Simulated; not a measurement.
A series of calculations on BH$_{4}$OBr

**1. Relaxation**

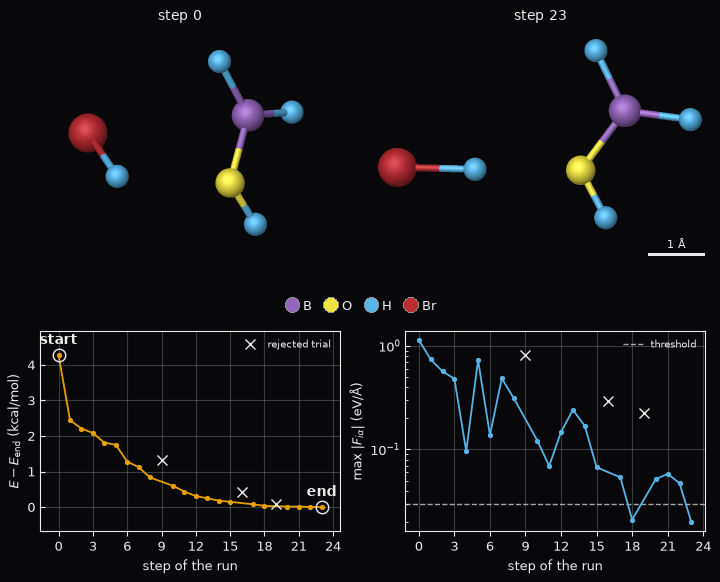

First and last geometry of a relaxation of BH4OBr, with the history of the run. The picture is a ball-and-stick view, seen at a tilt.

The run was meant to prepare an end point of a later path (reaction) calculation, from a guessed geometry; whether the relaxed structure still is that end point isn't judged here.

All numbers below come from RKS B3LYP-D4/def2-SVP.

The input:
```yaml
crystal:
  periodic: [false, false, false]
  atoms:
    - { symbol: B, position_ang: [-0.080551, -0.232152, 0.104774] }
    - { symbol: O, position_ang: [-0.089003, -0.414502, 1.47402] }
    - { symbol: H, position_ang: [-0.972098, -0.589613, 1.827647] }
    - { symbol: H, position_ang: [0.993019, -0.041266, -0.39966] }
    - { symbol: H, position_ang: [-1.107096, -0.308799, -0.527715] }
    - { symbol: Br, position_ang: [0.145207, 2.912968, 0.881212] }
    - { symbol: H, position_ang: [0.358822, 1.729063, 1.779524] }
basis:
  gaussian: { orbitals: def2-SVP }
hamiltonian:
  xc: b3lyp
  dispersion: d4
relax:
  f_tol: 0.03
  max_steps: 50
output:
  orbitals: {}
```

Run as
```bash
dft run input.yaml --threads 1 --pin off --max-ram 2048MiB --backend cpu --events-out ev --progress --plain --runs-dir out
```

Q: Read the history and describe the run.

A: It converged. Over 20 accepted moves (23 points after the start) the energy falls by 4.28 kcal/mol. Largest force component: 1.1 eV/Å at the start, 0.02 eV/Å at the end. The line search rejected the trial steps at points 9, 16, 19 of the run, counted from 0. The forces were under the threshold at step 18 (counted from 0), but the run went on from there. The largest move after the best rigid fit is that of H5, 1.41 Å. By element the largest moves are H 1.41 Å, Br 1.20 Å, O 0.78 Å, B 0.32 Å. Among the contacts that change: Br6–H7 1.501 → 1.440 Å, B1–O2 1.381 → 1.355 Å. The run took 66 s on 1 thread of Arm Neoverse V1, on a shared host, peak memory 0.16 GiB.

```json
{"step": "0", "E − E(0), kcal/mol": "0.00", "largest force component, eV/Å": "1.1427", "note": ""}
{"step": "1", "E − E(0), kcal/mol": "-1.83", "largest force component, eV/Å": "0.7391", "note": ""}
{"step": "2", "E − E(0), kcal/mol": "-2.07", "largest force component, eV/Å": "0.5678", "note": ""}
{"step": "3", "E − E(0), kcal/mol": "-2.19", "largest force component, eV/Å": "0.4822", "note": ""}
{"step": "4", "E − E(0), kcal/mol": "-2.46", "largest force component, eV/Å": "0.0964", "note": ""}
{"step": "5", "E − E(0), kcal/mol": "-2.52", "largest force component, eV/Å": "0.7306", "note": ""}
{"step": "6", "E − E(0), kcal/mol": "-3.00", "largest force component, eV/Å": "0.1377", "note": ""}
{"step": "7", "E − E(0), kcal/mol": "-3.15", "largest force component, eV/Å": "0.4846", "note": ""}
{"step": "8", "E − E(0), kcal/mol": "-3.44", "largest force component, eV/Å": "0.3145", "note": ""}
{"step": "9", "E − E(0), kcal/mol": "-2.96", "largest force component, eV/Å": "0.8220", "note": "rejected"}
{"step": "10", "E − E(0), kcal/mol": "-3.68", "largest force component, eV/Å": "0.1219", "note": ""}
{"step": "11", "E − E(0), kcal/mol": "-3.84", "largest force component, eV/Å": "0.0693", "note": ""}
{"step": "12", "E − E(0), kcal/mol": "-3.97", "largest force component, eV/Å": "0.1473", "note": ""}
{"step": "13", "E − E(0), kcal/mol": "-4.03", "largest force component, eV/Å": "0.2411", "note": ""}
{"step": "14", "E − E(0), kcal/mol": "-4.10", "largest force component, eV/Å": "0.1690", "note": ""}
{"step": "15", "E − E(0), kcal/mol": "-4.13", "largest force component, eV/Å": "0.0673", "note": ""}
{"step": "16", "E − E(0), kcal/mol": "-3.86", "largest force component, eV/Å": "0.2950", "note": "rejected"}
{"step": "17", "E − E(0), kcal/mol": "-4.20", "largest force component, eV/Å": "0.0538", "note": ""}
{"step": "18", "E − E(0), kcal/mol": "-4.24", "largest force component, eV/Å": "0.0210", "note": ""}
{"step": "19", "E − E(0), kcal/mol": "-4.18", "largest force component, eV/Å": "0.2274", "note": "rejected"}
{"step": "20", "E − E(0), kcal/mol": "-4.26", "largest force component, eV/Å": "0.0518", "note": ""}
{"step": "21", "E − E(0), kcal/mol": "-4.26", "largest force component, eV/Å": "0.0581", "note": ""}
{"step": "22", "E − E(0), kcal/mol": "-4.27", "largest force component, eV/Å": "0.0472", "note": ""}
{"step": "23", "E − E(0), kcal/mol": "-4.28", "largest force component, eV/Å": "0.0198", "note": ""}
```

Limits of the set-up: the start holds two separate molecules, 2.2 Å apart at their closest, whose relative position is a soft coordinate.

**2. Relaxation**

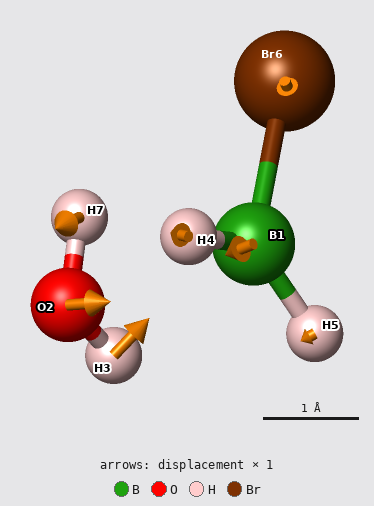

This is a relaxation of BH$_{4}$OBr. The starting structure is drawn; orange arrows show the displacements, at their true length. The two geometries are superimposed by the best rigid fit.

The picture is a ball-and-stick view, seen from a free direction.

The run was meant to prepare an end point of a later path (reaction) calculation, from a guessed geometry; whether the relaxed structure still is that end point isn't judged here.

Theory: RKS B3LYP-D4/def2-SVP.

The input:
```yaml
crystal:
  periodic: [false, false, false]
  atoms:
    - { symbol: B, position_ang: [0.040774, 0.465832, -0.383721] }
    - { symbol: O, position_ang: [-0.044182, -0.219715, 2.118982] }
    - { symbol: H, position_ang: [-1.00262, -0.295514, 2.23765] }
    - { symbol: H, position_ang: [1.104981, -0.037829, -0.591946] }
    - { symbol: H, position_ang: [-1.035089, -0.015616, -0.588788] }
    - { symbol: Br, position_ang: [0.058762, 2.417585, 0.083481] }
    - { symbol: H, position_ang: [0.125674, 0.740957, 2.264142] }
basis:
  gaussian: { orbitals: def2-SVP }
hamiltonian:
  xc: b3lyp
  dispersion: d4
relax:
  f_tol: 0.03
  max_steps: 50
```

Run as
```bash
dft run input.yaml --threads 1 --pin off --max-ram 2048MiB --backend cpu --events-out ev --progress --plain --runs-dir out
```

**What did the optimiser do to the structure, and how much energy did it gain?**

The largest move after the best rigid fit is that of H3, 0.55 Å. By element the largest moves are H 0.55 Å, O 0.52 Å, B 0.44 Å, Br 0.27 Å. Some distances before and after: B1–O2 2.596 → 1.651 Å, B1–Br6 2.007 → 2.032 Å, O2–H7 0.986 → 0.975 Å, B1–H4 1.196 → 1.205 Å. New bonds form, among them: B1–O2 (2.60 → 1.65 Å). Bond angles that change, for instance: H4–B1–H5 126.9° → 119.5°, H4–B1–Br6 116.2° → 112.3°. Over 8 accepted moves (9 points after the start) the energy falls by 51.8 kJ/mol. The largest force component goes from 0.93 to 0.017 eV/Å. The line search rejected the trial step at point 8 of the run, counted from 0.

Limits of the set-up: the start holds two separate molecules, 2.6 Å apart at their closest, whose relative position is a soft coordinate.

**3. Path**

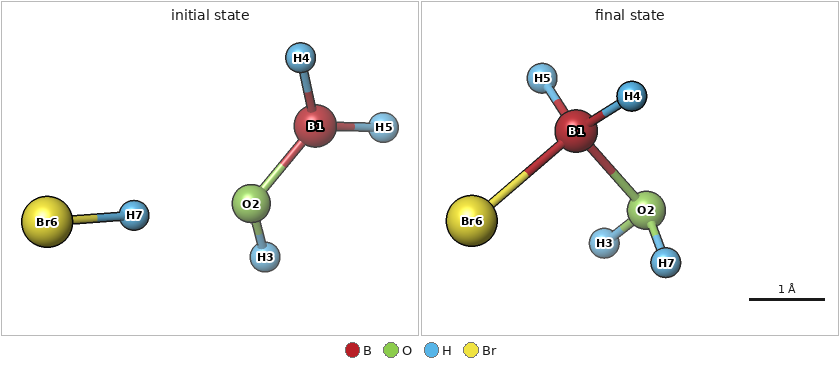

The two relaxed end points of a path for BH4OBr. The picture is a ball-and-stick view, seen at a tilt.

Level of theory: RKS B3LYP-D4/def2-SVP.

Run with 5 movable images; climbing image; force threshold 0.05 eV/Å; iteration limit 60.

Start:
```xyz
7

B    -0.1202   -0.5218   -0.0366
O    -0.4624    0.1950    1.0612
H    -1.1368   -0.2175    1.6187
H     0.7165   -0.0413   -0.7574
H    -0.6454   -1.5900   -0.2518
Br    0.6916    3.2705    1.9281
H     0.2050    1.9609    1.5776
```

End:
```xyz
7

B     0.0070    0.3546    0.0466
O    -0.1562   -0.1102    1.6219
H    -1.0463    0.1541    1.9160
H     1.1379    0.0445   -0.2323
H    -0.9130   -0.1922   -0.5086
Br   -0.2370    2.3689    0.1476
H     0.4559    0.4360    2.1486
```

> What barrier does the band find between them, and by what path?

Forward barrier 20.3 kcal/mol, backward barrier 15.4 kcal/mol, with image 4 at the top; the reaction energy is +4.9 kcal/mol. Breaking: Br6–H7 (1.44 → 1.68 at the top → 2.87 Å). Forming: B1–Br6 (4.35 → 2.48 at the top → 2.03 Å), O2–H7 (1.96 → 1.26 at the top → 0.97 Å). The band is converged. At the top, the vibrational analysis gives one imaginary mode (1081i cm⁻¹), as a transition state must have.

Energies of the converged images:

```json
{"image": "0", "path (Å)": "0.00", "E (kcal/mol)": "0.0"}
{"image": "1", "path (Å)": "0.79", "E (kcal/mol)": "0.4"}
{"image": "2", "path (Å)": "1.59", "E (kcal/mol)": "1.3"}
{"image": "3", "path (Å)": "2.39", "E (kcal/mol)": "3.7"}
{"image": "4", "path (Å)": "3.18", "E (kcal/mol)": "20.3"}
{"image": "5", "path (Å)": "3.93", "E (kcal/mol)": "5.8"}
{"image": "6", "path (Å)": "4.67", "E (kcal/mol)": "4.9"}
```

The geometry at the top of the path:

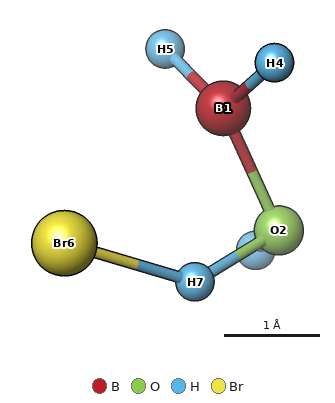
